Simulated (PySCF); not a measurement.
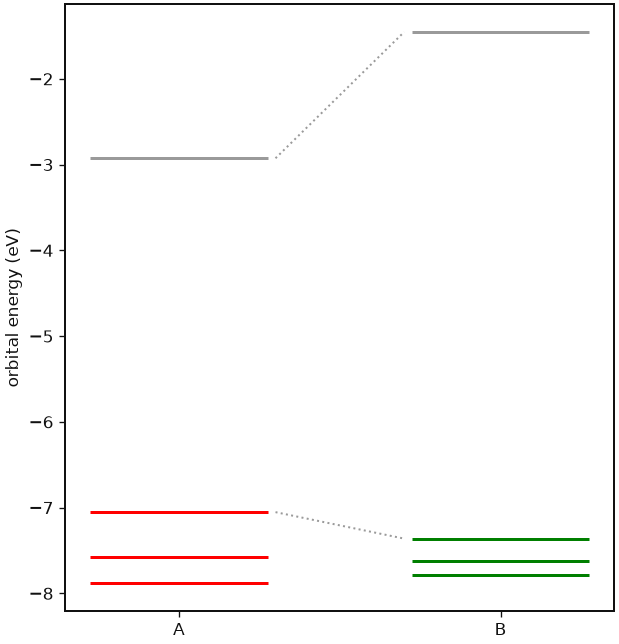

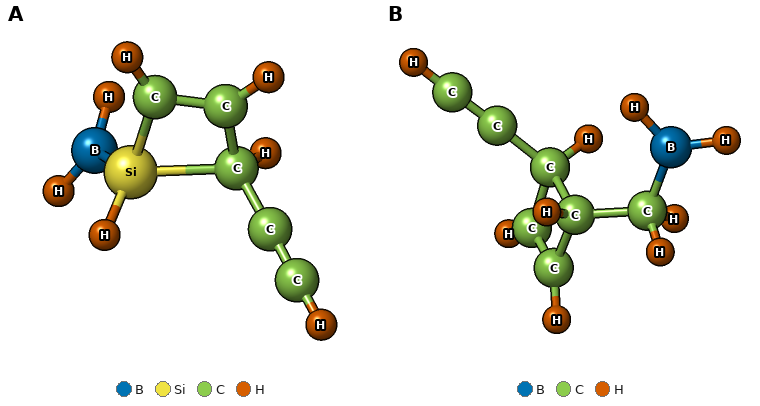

Related molecules: A is C₅H₇BSi, SMILES B[Si@@H]1C=C[C@H]1C#C; B is C₇H₉B, SMILES BC[C@@H]1C=C[C@H]1C#C. Frontier orbital energies, PBE0/def2-SVPD, PySCF 2.14.0, at a GFN2-xTB geometry (no frequency check); drawn are at most three filled levels and, in grey, the LUMO with any level within 0.03 eV of it; dotted lines join the HOMOs and the LUMOs.

Question: What does the change do to the frontier levels?

Answer: From A to B the HOMO falls by 0.31 eV and the LUMO rises by 1.47 eV, so the separation goes from 4.13 to 5.91 eV.

Limits of at least one run: one conformer of a flexible molecule; the tight-binding geometry is rougher than a DFT one and adds to the error.

Run times: of two timed runs behind this (TDDFT PBE0/def2-SVPD; inputs of 14 to 17 atoms), the shorter needed 51 s of wall time and the longer 82 s, on one thread of Arm Neoverse N1. The hosts were shared with other jobs.
